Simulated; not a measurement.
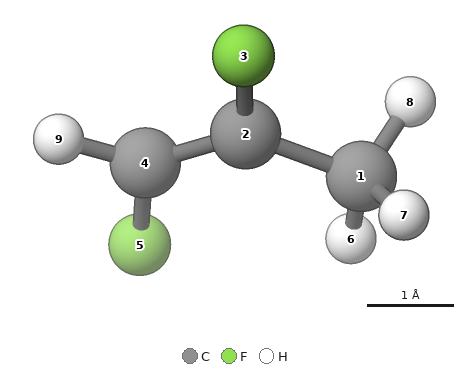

*The starting structure (ball-and-stick view, seen at a tilt; atoms are numbered from 1 in the order of the input).*

# Geometry relaxation of C3H4F2

- system: C3H4F2, SMILES CC(F)=CF
- method: RKS PBE-D4/def2-SVP

It belongs to a series of runs on one base structure; here: end point A relaxed. Figures and captions count atoms from 1; the log counts them from 0 in places.

**Log**
```
The last accepted step is kept in [file] (removed where the run ends without a failure and the disk answers)
Engine: dft, aarch64-unknown-linux-gnu
Functional definition: PBE
  parameter kappa = 0.804
  parameter beta = 0.06672455060314922
  exchange = pbe_x(kappa = kappa, mu = beta*pi^2/3)
  correlation = pbe_c(beta = beta)
1002 factors; their error is unknown
mean field evaluation 1: about -8586.8593 eV, gradient 5.0e1 eV
mean field evaluation 2: about -8583.4795 eV, gradient 5.9e1 eV
mean field evaluation 4: about -8592.8781 eV, gradient 4.5e0 eV
mean field evaluation 8: about -8592.9146 eV, gradient 1.7e-1 eV
mean field evaluation 16: about -8592.8535 eV, gradient 2.3e-4 eV
mean field -8592.85351854 eV, -315.7815423610 hartree, gradient 8.8e-6 eV, S^2 0.000000; 0 other end points of the search recorded, 0 dependent functions left out
the calculation of the forces begins
reference -8592.85354369 eV, -315.7815432854 hartree; 20, 20 occupied and 70, 70 virtual orbitals, 1002 factors
relax step   1: F+E_penalty+E_count = -8592.98682519 eV  Δ(F+E_penalty+E_count) = +0.000e0 eV  max|allowed force component| = 4.393e0 eV/Å  Δτ_max = 0.0000 Å  (29 SCF iters, accepted)
these checks for a lower state are left out or cut short: starts, cluster_reference, orbital_swaps, neighbouring_geometries, increment
1002 factors; their error is unknown
mean field -8593.11792952 eV, -315.7912592854 hartree, gradient 2.6e-5 eV, S^2 0.000000; 0 other end points of the search recorded, 0 dependent functions left out
the calculation of the forces begins
reference -8593.11795453 eV, -315.7912602044 hartree; 20, 20 occupied and 70, 70 virtual orbitals, 1002 factors
relax step   2: F+E_penalty+E_count = -8593.25068081 eV  Δ(F+E_penalty+E_count) = -2.639e-1 eV  max|allowed force component| = 2.272e0 eV/Å  Δτ_max = 0.0490 Å  (31 SCF iters, accepted)
these checks for a lower state are left out or cut short: starts, cluster_reference, orbital_swaps, neighbouring_geometries, increment
1002 factors; their error is unknown
mean field evaluation 32: about -8593.1863 eV, gradient 2.6e-5 eV
mean field -8593.18633709 eV, -315.7937732172 hartree, gradient 2.6e-5 eV, S^2 0.000000; 0 other end points of the search recorded, 0 dependent functions left out
the calculation of the forces begins
reference -8593.18636183 eV, -315.7937741263 hartree; 20, 20 occupied and 70, 70 virtual orbitals, 1002 factors
relax step   3: F+E_penalty+E_count = -8593.31911323 eV  Δ(F+E_penalty+E_count) = -6.843e-2 eV  max|allowed force component| = 1.925e-1 eV/Å  Δτ_max = 0.0408 Å  (29 SCF iters, accepted)
these checks for a lower state are left out or cut short: starts, cluster_reference, orbital_swaps, neighbouring_geometries, increment
1002 factors; their error is unknown
mean field -8593.19148816 eV, -315.7939625155 hartree, gradient 9.5e-6 eV, S^2 0.000000; 0 other end points of the search recorded, 0 dependent functions left out
the calculation of the forces begins
reference -8593.19151281 eV, -315.7939634213 hartree; 20, 20 occupied and 70, 70 virtual orbitals, 1002 factors
relax step   4: F+E_penalty+E_count = -8593.32423729 eV  Δ(F+E_penalty+E_count) = -5.124e-3 eV  max|allowed force component| = 1.228e-1 eV/Å  Δτ_max = 0.0269 Å  (32 SCF iters, accepted)
these checks for a lower state are left out or cut short: starts, cluster_reference, orbital_swaps, neighbouring_geometries, increment
1002 factors; their error is unknown
mean field -8593.19293328 eV, -315.7940156228 hartree, gradient 2.7e-5 eV, S^2 0.000000; 0 other end points of the search recorded, 0 dependent functions left out
the calculation of the forces begins
reference -8593.19295788 eV, -315.7940165268 hartree; 20, 20 occupied and 70, 70 virtual orbitals, 1002 factors
relax step   5: F+E_penalty+E_count = -8593.32563398 eV  Δ(F+E_penalty+E_count) = -1.397e-3 eV  max|allowed force component| = 4.428e-2 eV/Å  Δτ_max = 0.0183 Å  (31 SCF iters, accepted)
these checks for a lower state are left out or cut short: starts, cluster_reference, orbital_swaps, neighbouring_geometries, increment
1002 factors; their error is unknown
mean field -8593.19320057 eV, -315.7940254455 hartree, gradient 2.7e-5 eV, S^2 0.000000; 0 other end points of the search recorded, 0 dependent functions left out
the calculation of the forces begins
reference -8593.19322516 eV, -315.7940263492 hartree; 20, 20 occupied and 70, 70 virtual orbitals, 1002 factors
relax step   6: F+E_penalty+E_count = -8593.32588178 eV  Δ(F+E_penalty+E_count) = -2.478e-4 eV  max|allowed force component| = 3.528e-2 eV/Å  Δτ_max = 0.0059 Å  (32 SCF iters, accepted)
these checks for a lower state are left out or cut short: starts, cluster_reference, orbital_swaps, neighbouring_geometries, increment
1002 factors; their error is unknown
mean field -8593.19323723 eV, -315.7940267927 hartree, gradient 8.1e-6 eV, S^2 0.000000; 0 other end points of the search recorded, 0 dependent functions left out
the calculation of the forces begins
reference -8593.19326183 eV, -315.7940276965 hartree; 20, 20 occupied and 70, 70 virtual orbitals, 1002 factors
relax step   7: F+E_penalty+E_count = -8593.32590794 eV  Δ(F+E_penalty+E_count) = -2.616e-5 eV  max|allowed force component| = 7.885e-3 eV/Å  Δτ_max = 0.0009 Å  (24 SCF iters, accepted)
1002 factors; their error is unknown
mean field evaluation 64: about -8583.6924 eV, gradient 5.9e1 eV
```

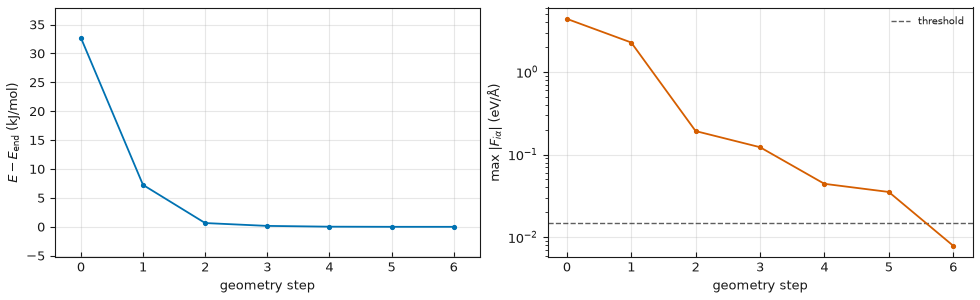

*Progress of the relaxation, step by step (the first geometry is step 0 here and step 1 in the log).*

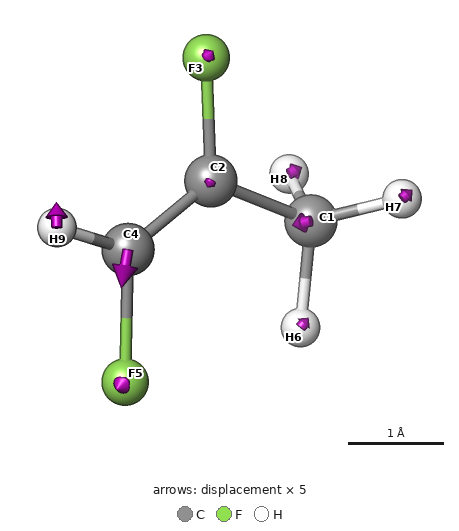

*The starting structure with the displacements as pink arrows, magnified 5 times (ball-and-stick view, seen at a tilt). The two geometries are laid on each other by the best rigid fit.*

The largest move after the best rigid fit is that of C4, 0.085 Å. By element the largest moves are C 0.085 Å, H 0.056 Å, F 0.040 Å. Among the contacts that change: C4–F5 1.417 → 1.347 Å, C1–H7 1.042 → 1.111 Å, C2–C4 1.302 → 1.346 Å, C1–H6 1.142 → 1.105 Å. Among the angles that change: C2–C4–H9 133.2° → 123.8°, F5–C4–H9 108.4° → 115.0°, H7–C1–H8 111.8° → 107.3°. Over 6 geometry steps the energy falls by 32.7 kJ/mol. The largest force component goes from 4.4 to 0.0079 eV/Å. (Atoms are counted from 1 in the order of the input.)

```
mean field -8593.19323723 eV, -315.7940267927 hartree, gradient 8.1e-6 eV, S^2 0.000000; 1 other end points of the search recorded, 0 dependent functions left out
the calculation of the forces begins
reference -8593.19326183 eV, -315.7940276965 hartree; 20, 20 occupied and 70, 70 virtual orbitals, 1002 factors
Total energy: -8593.32593253 eV, -315.7989032551 hartree
Atom 0 at    -0.082468    -0.909690    -0.710637 Å, force    -0.005194    -0.007885    -0.005668 eV/Å
Atom 1 at     0.481410     0.195006     0.109148 Å, force     0.001949     0.003958     0.005353 eV/Å
Atom 2 at     1.829375     0.312973     0.067152 Å, force     0.000932     0.000410     0.000501 eV/Å
Atom 3 at    -0.199659     1.070154     0.872864 Å, force    -0.000269    -0.000236    -0.001856 eV/Å
Atom 4 at    -1.542830     1.017200     0.966171 Å, force     0.001949     0.000491     0.000177 eV/Å
Atom 5 at    -1.183967    -0.928390    -0.620380 Å, force     0.001041    -0.000362    -0.000122 eV/Å
Atom 6 at     0.321800    -1.890282    -0.381563 Å, force     0.000668     0.002294     0.000331 eV/Å
Atom 7 at     0.188779    -0.783767    -1.780079 Å, force    -0.000446     0.001059     0.000847 eV/Å
Atom 8 at     0.276062     1.870495     1.460224 Å, force    -0.000629     0.000271     0.000437 eV/Å
Dipole moment:    -0.020770    -0.104877    -0.081038 e Å
```

**Trajectory as extended XYZ (Å, eV, eV/Å), 7 frames, from step=1 to step=7**
```
9
Properties=species:S:1:pos:R:3:forces:R:3 step=1 energy=-8592.98682
C    -0.0658   -0.9485   -0.6915   -2.1431   3.0281  -1.0247
C     0.4945    0.1882    0.1010    0.6077  -1.5987  -1.0194
F     1.8113    0.3261    0.0584    1.6457  -0.1932  -0.2923
C    -0.1196    1.0599    0.8474   -4.3931   1.2931   1.4994
F    -1.5327    0.9977    0.9331    1.5688  -0.0096  -0.1124
H    -1.2049   -0.9121   -0.6142    1.0708  -0.1769   0.0388
H     0.3035   -1.8687   -0.3700    0.9260  -2.2304   0.6769
H     0.1758   -0.7561   -1.7668    0.0671  -0.3497   0.2185
H     0.2264    1.8672    1.4855    0.6500   0.2374   0.0151
9
Properties=species:S:1:pos:R:3:forces:R:3 step=2 energy=-8593.25068
C    -0.0769   -0.9268   -0.7078   -0.6495   0.9584  -0.1386
C     0.4969    0.1786    0.1137    0.2578  -0.1999  -0.2230
F     1.8335    0.3045    0.0608    0.5464  -0.0970  -0.1252
C    -0.1512    1.0667    0.8700   -2.2719   0.2128   0.4116
F    -1.5358    0.9862    0.9662    1.0782   0.0199  -0.1193
H    -1.1889   -0.9044   -0.6216    0.3190  -0.0926   0.0200
H     0.3023   -1.8934   -0.3805    0.2400  -0.6195   0.1255
H     0.1831   -0.7671   -1.7784    0.0576  -0.1308   0.0976
H     0.2255    1.9093    1.4605    0.4224  -0.0513  -0.0486
9
Properties=species:S:1:pos:R:3:forces:R:3 step=3 energy=-8593.31911
C    -0.0864   -0.9089   -0.7081    0.1520   0.0003  -0.0084
C     0.4916    0.1972    0.1007    0.1514   0.1117   0.1925
F     1.8421    0.3041    0.0555   -0.0796  -0.0081  -0.0132
C    -0.1854    1.0731    0.8712   -0.1707  -0.0622  -0.0372
F    -1.5311    1.0020    0.9464   -0.0669   0.0062   0.0182
H    -1.1834   -0.9183   -0.6088   -0.1127  -0.0026  -0.0042
H     0.3143   -1.8934   -0.3799   -0.0096   0.0685  -0.0040
H     0.1817   -0.7840   -1.7777   -0.0170  -0.0238  -0.0322
H     0.2451    1.8820    1.4835    0.1530  -0.0900  -0.1115
9
Properties=species:S:1:pos:R:3:forces:R:3 step=4 energy=-8593.32424
C    -0.0850   -0.9056   -0.7100    0.0960  -0.1229   0.0534
C     0.4889    0.1914    0.1132    0.0083   0.1166  -0.0002
F     1.8374    0.3061    0.0607   -0.0507   0.0064   0.0292
C    -0.1941    1.0686    0.8757   -0.0122  -0.0387  -0.0532
F    -1.5384    1.0035    0.9593   -0.0124   0.0102   0.0155
H    -1.1847   -0.9195   -0.6162   -0.0421   0.0014  -0.0008
H     0.3168   -1.8902   -0.3818   -0.0363   0.0528  -0.0270
H     0.1868   -0.7832   -1.7796   -0.0014   0.0246   0.0005
H     0.2607    1.8827    1.4616    0.0507  -0.0505  -0.0173
9
Properties=species:S:1:pos:R:3:forces:R:3 step=5 energy=-8593.32563
C    -0.0829   -0.9077   -0.7101    0.0103  -0.0443   0.0016
C     0.4839    0.1971    0.1080   -0.0376  -0.0150  -0.0022
F     1.8318    0.3103    0.0656   -0.0051   0.0246   0.0074
C    -0.1997    1.0724    0.8699    0.0133  -0.0332   0.0205
F    -1.5432    1.0112    0.9657    0.0349   0.0203  -0.0107
H    -1.1846   -0.9252   -0.6194    0.0091   0.0033  -0.0019
H     0.3202   -1.8896   -0.3795   -0.0109   0.0330  -0.0070
H     0.1889   -0.7850   -1.7798   -0.0035   0.0039   0.0004
H     0.2741    1.8702    1.4624   -0.0106   0.0073  -0.0080
9
Properties=species:S:1:pos:R:3:forces:R:3 step=6 energy=-8593.32588
C    -0.0824   -0.9095   -0.7104   -0.0101  -0.0249  -0.0221
C     0.4813    0.1946    0.1086    0.0069   0.0353   0.0277
F     1.8292    0.3138    0.0670    0.0022  -0.0063  -0.0035
C    -0.1996    1.0698    0.8727   -0.0017  -0.0002  -0.0011
F    -1.5427    1.0171    0.9663    0.0016  -0.0006   0.0001
H    -1.1840   -0.9279   -0.6208    0.0004   0.0002   0.0018
H     0.3214   -1.8900   -0.3810    0.0011  -0.0017   0.0002
H     0.1890   -0.7841   -1.7799    0.0003   0.0005  -0.0004
H     0.2762    1.8700    1.4604   -0.0006  -0.0022  -0.0026
9
Properties=species:S:1:pos:R:3:forces:R:3 step=7 energy=-8593.32591
C    -0.0825   -0.9097   -0.7106   -0.0052  -0.0079  -0.0057
C     0.4814    0.1950    0.1091    0.0019   0.0040   0.0054
F     1.8294    0.3130    0.0672    0.0009   0.0004   0.0005
C    -0.1997    1.0702    0.8729   -0.0003  -0.0002  -0.0019
F    -1.5428    1.0172    0.9662    0.0019   0.0005   0.0002
H    -1.1840   -0.9284   -0.6204    0.0010  -0.0004  -0.0001
H     0.3218   -1.8903   -0.3816    0.0007   0.0023   0.0003
H     0.1888   -0.7838   -1.7801   -0.0004   0.0011   0.0008
H     0.2761    1.8705    1.4602   -0.0006   0.0003   0.0004
```

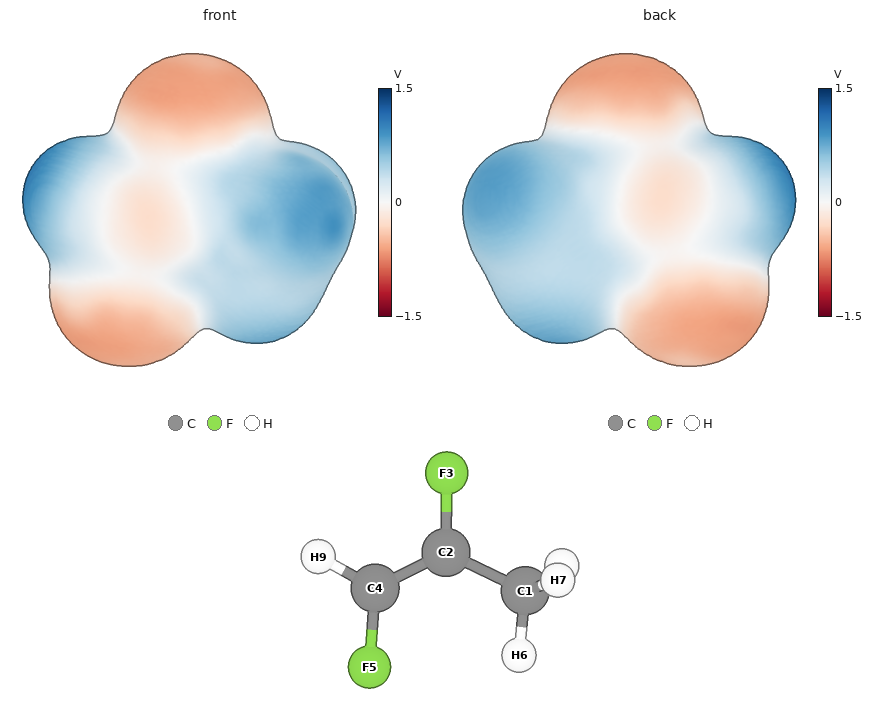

*The electrostatic potential painted on the density surface at 0.002 e/bohr³, seen face on and from behind; the colour scale runs from red (negative) to blue (positive). The bare structure is drawn below in the same view.*

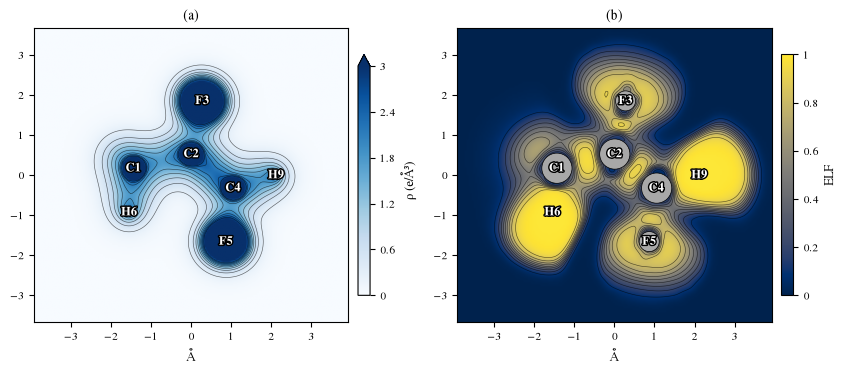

*(a) electron density; (b) electron localisation function on the plane of atoms C2, C4 and F5. Grey discs, where drawn, cover atomic cores.*

The section cuts through C, F and H sites. C–F (1.35 Å): ρ at the midpoint is about 2.2 e/Å³, with its minimum of 1.7 e/Å³ about 0.5 Å from C; the ELF peaks at about 0.90 between the atoms, which marks a polar covalent bond.

The run was set up as follows.

**Input file**
```yaml
crystal:
  periodic: [false, false, false]
  atoms:
    - { symbol: C, position_ang: [-0.0658, -0.9485, -0.6915] }
    - { symbol: C, position_ang: [0.4945, 0.1882, 0.101] }
    - { symbol: F, position_ang: [1.8113, 0.3261, 0.0584] }
    - { symbol: C, position_ang: [-0.1196, 1.0599, 0.8474] }
    - { symbol: F, position_ang: [-1.5327, 0.9977, 0.9331] }
    - { symbol: H, position_ang: [-1.2049, -0.9121, -0.6142] }
    - { symbol: H, position_ang: [0.3035, -1.8687, -0.37] }
    - { symbol: H, position_ang: [0.1758, -0.7561, -1.7668] }
    - { symbol: H, position_ang: [0.2264, 1.8672, 1.4855] }
basis:
  gaussian: { orbitals: def2-SVP }
hamiltonian:
  xc: pbe
  dispersion: d4
relax:
  f_tol: 0.015
  max_steps: 40
output:
  orbitals: {}
```

Launched with:
```bash
dft run input.yaml --threads 1 --pin off --max-ram 2048MiB --backend cpu --events-out ev --progress --plain --runs-dir out
```

**Key numbers**

- outcome: converged
- total energy: −8593.3259 eV
- mean-field energy: −8593.1933 eV
- largest force (length of the vector) at the end: 0.011 eV/Å
- hardware: 1 thread of Arm Neoverse N1, 24 GiB of memory available, shared host
- wall time: 32 s
- peak memory: 0.11 GiB
